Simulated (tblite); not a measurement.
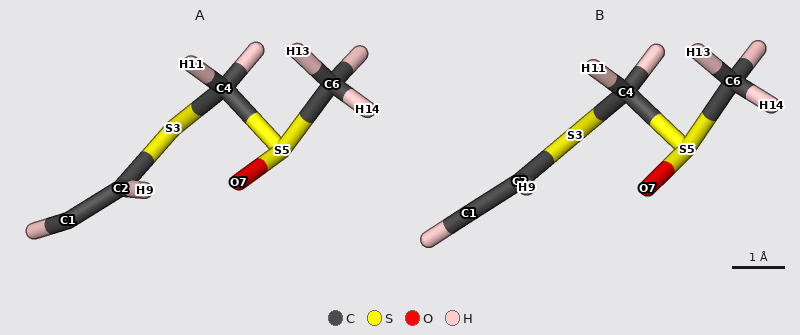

Two geometries of C4H7OS2 (multiplicity 2), drawn at one scale. One is the start of a relaxation, the other its converged end. A stick model, seen from a free direction.

Method: GFN2-xTB geometry optimisation, gas phase (tblite 0.8.0). 

Which one is relaxed?

Structure A is the relaxed one. After 54 geometry steps the energy has fallen by 0.480 eV. The largest move after the best rigid fit is that of an H atom, 0.36 Å. By element the largest moves are H 0.36 Å, C 0.28 Å, O 0.21 Å, S 0.13 Å. Some distances before and after: C–S 1.704 → 1.878 Å, C–C 1.309 → 1.265 Å, C–S 1.839 → 1.876 Å, O–S 1.495 → 1.464 Å. Among the angles between lasting bonds that change: C–C–H 178.7° → 147.4°, S–C–H 122.1° → 107.2°, C–C–H 119.0° → 127.7°.

Time and hardware: the GFN2-xTB geometry optimisation behind this (14 atoms in its input) took 0.29 s (wall time) on one thread of Arm Neoverse V2, with a peak memory of 0.18 GiB. The host was shared with other jobs, which can slow a run.
